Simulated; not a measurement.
Run report: Si₃H₇BrCl₂, geometry relaxation (part 1 of 2)

Si₃H₇BrCl₂, computed with RKS PBE/def2-SVP.

The input holds or restrains some coordinates. It belongs to a series of runs on one base structure; here: pulled along the bonds that form and break, towards end A. Figures and captions count atoms from 1; the log counts them from 0 in places.

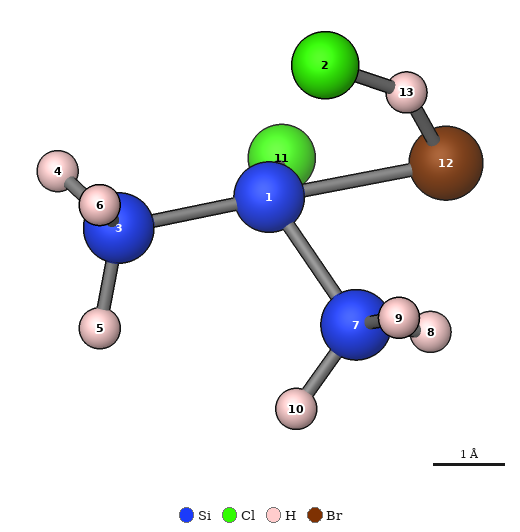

Fig. 1: The starting structure (ball-and-stick view, seen at a tilt; atoms are numbered from 1 in the order of the input). Bond lengths as drawn: Br–H 1.64 Å, Br–Si 2.61 Å, Cl–H 1.47 Å, Cl–Si 2.13 Å, H–Si 1.46 Å and Si–Si 2.22 Å.

**Key numbers**

| quantity | value |
| --- | --- |
| outcome | converged under the restraints of the input |
| total energy | −118783.7334 eV |
| mean-field energy | −118783.7334 eV |
| largest force (length of the vector) at the end, held atoms and coordinates included | 1.255 eV/Å |
| hardware | 4 threads of Arm Neoverse V2, 24 GiB of memory available, shared host |
| wall time | 26 s (CPU time 96 s) |
| peak memory | 0.27 GiB |

**Input file**
```yaml
crystal:
  periodic: [false, false, false]
  atoms:
    - { symbol: Si, position_ang: [0.0, 0.0, 0.0] }
    - { symbol: Cl, position_ang: [0.0, 0.0, 2.48] }
    - { symbol: Si, position_ang: [2.0935, 0.0, -0.7393] }
    - { symbol: H, position_ang: [2.5508, -1.3762, -0.9079] }
    - { symbol: H, position_ang: [2.1573, 0.6939, -2.0222] }
    - { symbol: H, position_ang: [2.951, 0.6823, 0.2255] }
    - { symbol: Si, position_ang: [-1.0456, 1.8115, -0.7393] }
    - { symbol: H, position_ang: [-2.4302, 1.478, -1.0607] }
    - { symbol: H, position_ang: [-1.0215, 2.8436, 0.2931] }
    - { symbol: H, position_ang: [-0.3743, 2.3069, -1.9374] }
    - { symbol: Cl, position_ang: [-1.0032, -1.7381, -0.7093] }
    - { symbol: Br, position_ang: [-2.4768, 0.0, 0.823] }
    - { symbol: H, position_ang: [-1.4158, 0.0, 2.0742] }
basis:
  gaussian: { orbitals: def2-SVP }
hamiltonian:
  xc: pbe
relax:
  f_tol: 0.15
  max_steps: 25
  restrain:
    - { distance: [0, 11], at: 3.51, k: 30.0 }
    - { distance: [12, 1], at: 2.57, k: 30.0 }
    - { distance: [0, 1], at: 2.13, k: 30.0 }
    - { distance: [12, 11], at: 1.55, k: 30.0 }
output:
  orbitals: {}
```

Command:
```bash
dft run input.yaml --threads 4 --pin off --max-ram 5120MiB --backend cpu --events-out ev --progress --plain --runs-dir out
```

**The program's output**
```
The last accepted step is kept in [file] (removed where the run ends without a failure and the disk answers)
Engine: dft, aarch64-unknown-linux-gnu
Functional definition: PBE
  parameter kappa = 0.804
  parameter beta = 0.06672455060314922
  exchange = pbe_x(kappa = kappa, mu = beta*pi^2/3)
  correlation = pbe_c(beta = beta)
1729 factors; their error is unknown
mean field evaluation 1: about -118778.9927 eV, gradient 2.1e1 eV
mean field evaluation 2: about -118778.7146 eV, gradient 2.4e1 eV
mean field evaluation 4: about -118780.8128 eV, gradient 2.5e0 eV
mean field evaluation 8: about -118780.8365 eV, gradient 7.1e-2 eV
mean field evaluation 16: about -118780.6681 eV, gradient 9.7e-5 eV
mean field -118780.66808856 eV, -4365.1090398262 hartree, gradient 3.5e-5 eV, S^2 0.000000; 0 other end points of the search recorded, 0 dependent functions left out
the calculation of the forces begins
reference -118780.66812976 eV, -4365.1090413401 hartree; 59, 59 occupied and 98, 98 virtual orbitals, 1729 factors
relax step   1: F+E_penalty+E_count = -118780.66808856 eV  Δ(F+E_penalty+E_count) = +0.000e0 eV  max|allowed force component| = 3.564e0 eV/Å  E_restraint = 32.16899865 eV  max|allowed force component, restraints' pulls added| = 3.444e1 eV/Å  Δτ_max = 0.0000 Å  (28 SCF iters, accepted)
  distance Si 0 - Br 11 = 2.6100 Å
  distance H 12 - Cl 1 = 1.4728 Å
  distance Si 0 - Cl 1 = 2.4800 Å
  distance H 12 - Br 11 = 1.6405 Å
these checks for a lower state are left out or cut short: starts, cluster_reference, orbital_swaps, neighbouring_geometries, increment
1729 factors; their error is unknown
mean field -118781.60432793 eV, -4365.1434459881 hartree, gradient 1.8e-5 eV, S^2 0.000000; 0 other end points of the search recorded, 0 dependent functions left out
[... from here on the field's lines of each further geometry are left out, up to the last ...]
relax step   2: F+E_penalty+E_count = -118781.60432793 eV  Δ(F+E_penalty+E_count) = -9.362e-1 eV  max|allowed force component| = 3.226e0 eV/Å  E_restraint = 16.11183658 eV  max|allowed force component, restraints' pulls added| = 2.445e1 eV/Å  Δτ_max = 0.1949 Å  (34 SCF iters, accepted)
relax step   3: F+E_penalty+E_count = -118782.15310152 eV  Δ(F+E_penalty+E_count) = -5.488e-1 eV  max|allowed force component| = 4.344e0 eV/Å  E_restraint = 5.22977057 eV  max|allowed force component, restraints' pulls added| = 1.260e1 eV/Å  Δτ_max = 0.1950 Å  (34 SCF iters, accepted)
relax step   4: F+E_penalty+E_count = -118782.75762287 eV  Δ(F+E_penalty+E_count) = -6.045e-1 eV  max|allowed force component| = 3.499e0 eV/Å  E_restraint = 0.60708868 eV  max|allowed force component, restraints' pulls added| = 5.591e0 eV/Å  Δτ_max = 0.1932 Å  (30 SCF iters, accepted)
relax step   5: F+E_penalty+E_count = -118783.37645138 eV  Δ(F+E_penalty+E_count) = -6.188e-1 eV  max|allowed force component| = 1.305e0 eV/Å  E_restraint = 0.04083931 eV  max|allowed force component, restraints' pulls added| = 9.871e-1 eV/Å  Δτ_max = 0.1944 Å  (28 SCF iters, accepted)
relax step   6: F+E_penalty+E_count = -118783.64659489 eV  Δ(F+E_penalty+E_count) = -2.701e-1 eV  max|allowed force component| = 1.033e0 eV/Å  E_restraint = 0.05185641 eV  max|allowed force component, restraints' pulls added| = 6.601e-1 eV/Å  Δτ_max = 0.1906 Å  (29 SCF iters, accepted)
relax step   7: F+E_penalty+E_count = -118783.68369875 eV  Δ(F+E_penalty+E_count) = -3.710e-2 eV  max|allowed force component| = 1.200e0 eV/Å  E_restraint = 0.03425533 eV  max|allowed force component, restraints' pulls added| = 3.598e-1 eV/Å  Δτ_max = 0.2000 Å  (28 SCF iters, accepted)
relax step   8: F+E_penalty+E_count = -118783.70806457 eV  Δ(F+E_penalty+E_count) = -2.437e-2 eV  max|allowed force component| = 1.160e0 eV/Å  E_restraint = 0.03054396 eV  max|allowed force component, restraints' pulls added| = 8.725e-2 eV/Å  Δτ_max = 0.2000 Å  (27 SCF iters, accepted)
relax step   9: F+E_penalty+E_count = -118783.71133759 eV  Δ(F+E_penalty+E_count) = -3.273e-3 eV  max|allowed force component| = 1.128e0 eV/Å  E_restraint = 0.03049475 eV  max|allowed force component, restraints' pulls added| = 2.963e-1 eV/Å  Δτ_max = 0.1980 Å  (26 SCF iters, accepted)
the calculation of the forces begins
reference -118783.73337183 eV, -4365.2216869085 hartree; 59, 59 occupied and 98, 98 virtual orbitals, 1729 factors
relax step  10: F+E_penalty+E_count = -118783.73332715 eV  Δ(F+E_penalty+E_count) = -2.199e-2 eV  max|allowed force component| = 1.113e0 eV/Å  E_restraint = 0.03177290 eV  max|allowed force component, restraints' pulls added| = 4.247e-2 eV/Å  Δτ_max = 0.1432 Å  (27 SCF iters, accepted)
  distance Si 0 - Br 11 = 3.5231 Å
  distance H 12 - Cl 1 = 2.5662 Å
  distance Si 0 - Cl 1 = 2.1282 Å
  distance H 12 - Br 11 = 1.5061 Å
1729 factors; their error is unknown
mean field evaluation 96: about -118783.7333 eV, gradient 6.3e-3 eV
```

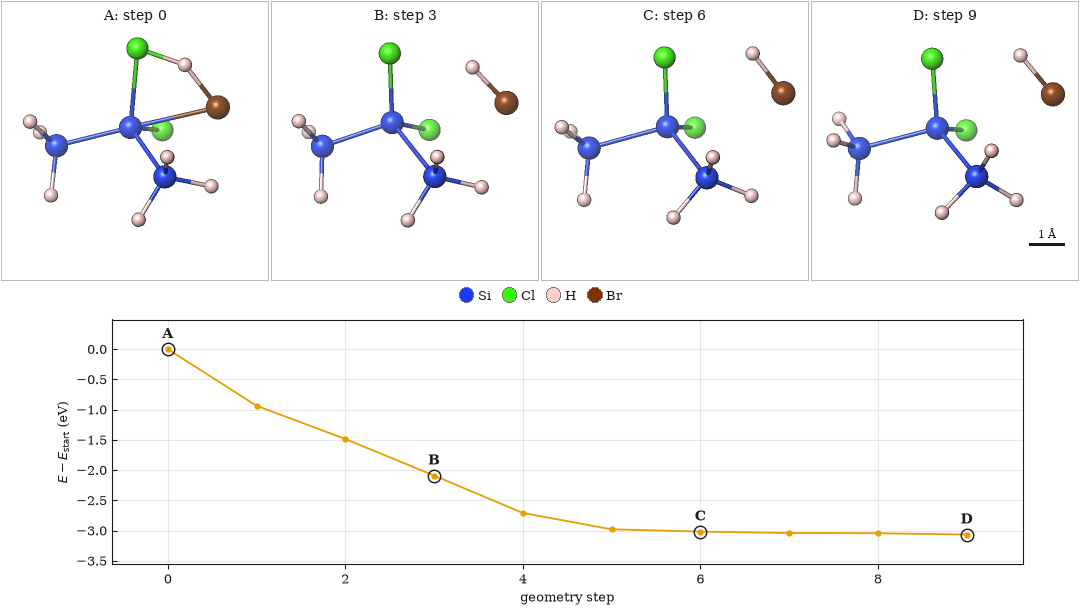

Fig. 2: Frames of the restrained relaxation (ball-and-stick view, seen at a tilt) above the curves, on which the letters mark them (the first geometry is step 0 here and step 1 in the log).

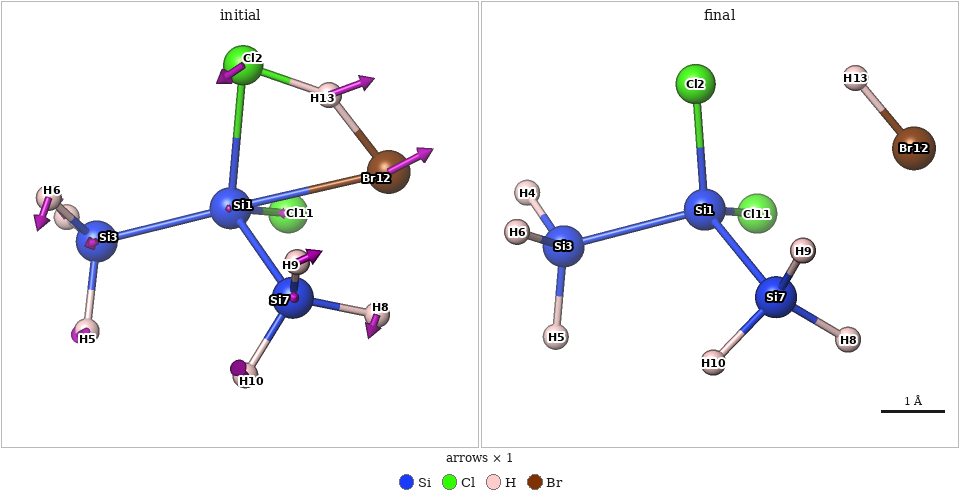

Fig. 3: Before (left) and after (right) the restrained relaxation, at one scale (ball-and-stick view, seen at a tilt). The pink arrows give the displacements, at true length. The largest move after the best rigid fit is that of Br12, 0.84 Å. By element the largest moves are Br 0.84 Å, H 0.79 Å, Cl 0.60 Å, Si 0.26 Å. Among the contacts that change: Cl2–H13 1.473 → 2.566 Å, Si1–Br12 2.610 → 3.523 Å, Si1–Cl2 2.480 → 2.128 Å, Si1–Si7 2.218 → 2.371 Å. Bonds break: Cl2–H13 (1.47 → 2.57 Å), Si1–Br12 (2.61 → 3.52 Å). Among the angles that change: Cl2–Si1–Si3 109.5° → 102.1°, Si1–Si7–H10 109.5° → 105.2°, Si3–Si1–Cl11 109.5° → 105.3°. The energy falls by 3.065 eV in 9 geometry steps. Largest force component: 3.6 eV/Å at the start, 1.1 eV/Å at the end. (Atoms are counted from 1 in the order of the input.)

```
mean field -118783.73332715 eV, -4365.2216852666 hartree, gradient 1.2e-5 eV, S^2 0.000000; 1 other end points of the search recorded, 0 dependent functions left out
the calculation of the forces begins
reference -118783.73337183 eV, -4365.2216869085 hartree; 59, 59 occupied and 98, 98 virtual orbitals, 1729 factors
Total energy: -118783.73337183 eV, -4365.2216869085 hartree
Atom 0 at     0.089435    -0.010784    -0.036282 Å, force     0.334187    -0.021163    -0.075304 eV/Å
Atom 1 at     0.391119    -0.150327     2.065799 Å, force    -0.149201     0.011237    -0.082223 eV/Å
Atom 2 at     2.297478    -0.083077    -0.859645 Å, force     0.000375    -0.004472    -0.003314 eV/Å
Atom 3 at     2.898516    -1.416367    -0.513861 Å, force     0.014721    -0.008707     0.002212 eV/Å
Atom 4 at     2.316256     0.105982    -2.353363 Å, force    -0.018155    -0.012877     0.004551 eV/Å
Atom 5 at     3.104690     1.011852    -0.217880 Å, force     0.016658     0.025131    -0.001713 eV/Å
Atom 6 at    -1.086971     1.945345    -0.675807 Å, force     0.007687    -0.009331     0.037775 eV/Å
Atom 7 at    -2.307396     1.588368    -1.472305 Å, force    -0.008313     0.005480    -0.011237 eV/Å
Atom 8 at    -1.425018     2.804947     0.508019 Å, force     0.002753    -0.000797    -0.006348 eV/Å
Atom 9 at    -0.135782     2.706856    -1.566638 Å, force     0.014623     0.010108    -0.003003 eV/Å
Atom 10 at    -0.822543    -1.752827    -0.751744 Å, force     0.020310     0.004880     0.010193 eV/Å
Atom 11 at    -3.178958     0.040735     1.278000 Å, force     0.534444    -0.106663     1.113398 eV/Å
Atom 12 at    -2.155625    -0.088803     2.375406 Å, force    -0.770089     0.107174    -0.984986 eV/Å
Dipole moment:     0.066977     0.203708    -0.009533 e Å
```

**Trajectory as extended XYZ (Å, eV, eV/Å), 10 frames, from step=1 to step=10**
```
13
Properties=species:S:1:pos:R:3:forces:R:3 step=1 energy=-118780.66809
Si    0.0000    0.0000    0.0000   -1.4329  -1.3910   0.8247
Cl    0.0000    0.0000    2.4800    2.1778   0.0071  -0.1741
Si    2.0935    0.0000   -0.7393    1.2724  -0.6847   0.1982
H     2.5508   -1.3762   -0.9079    0.4171  -0.7521  -0.1221
H     2.1573    0.6939   -2.0222   -0.1730   0.4286  -0.7046
H     2.9510    0.6823    0.2255    0.5359   0.4685   0.5181
Si   -1.0456    1.8115   -0.7393   -0.5041   1.0560  -0.7429
H    -2.4302    1.4780   -1.0607   -0.4587   0.2157  -0.7801
H    -1.0215    2.8436    0.2931    0.0649   0.6274   0.5925
H    -0.3743    2.3069   -1.9374    0.6685   0.5723  -0.7988
Cl   -1.0032   -1.7381   -0.7093    2.0392  -1.0137  -1.2390
Br   -2.4768    0.0000    0.8230   -3.5642   0.5336   2.5364
H    -1.4158    0.0000    2.0742   -1.0429  -0.0676  -0.1082
```
